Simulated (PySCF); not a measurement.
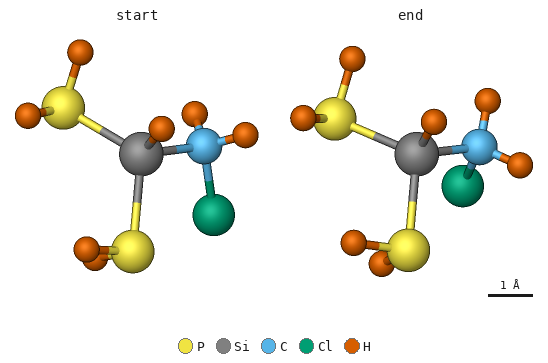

The structure of CH$_{7}$ClP$_{2}$Si before (left) and after (right) a relaxation, at one scale.

The picture is a ball-and-stick view, seen at a tilt.

The start comes from GFN2-xTB.

The calculation used PBE0-D3(BJ)/def2-SVP geometry optimisation, gas phase (PySCF). 

> What changed between the two?

The energy falls by 0.271 eV in 10 geometry steps. Largest force component: 1 eV/Å at the start, 0.01 eV/Å at the end. The largest move after the best rigid fit is that of the Cl atom, 1.09 Å. By element the largest moves are Cl 1.09 Å, H 0.76 Å, P 0.31 Å, C 0.06 Å, Si 0.03 Å. Some distances before and after: Cl–P 3.056 → 3.771 Å, H–P 1.385 → 1.430 Å, C–Si 1.927 → 1.897 Å, H–Si 1.474 → 1.498 Å. Bond angles that change, for instance: P–Si–C 102.6° → 107.0°, P–Si–P 115.5° → 111.9°, Si–C–Cl 108.0° → 110.1°. Among other motions, groups turn about C–Si by about 45°. The run took of the order of 60 core-seconds on a shared host.
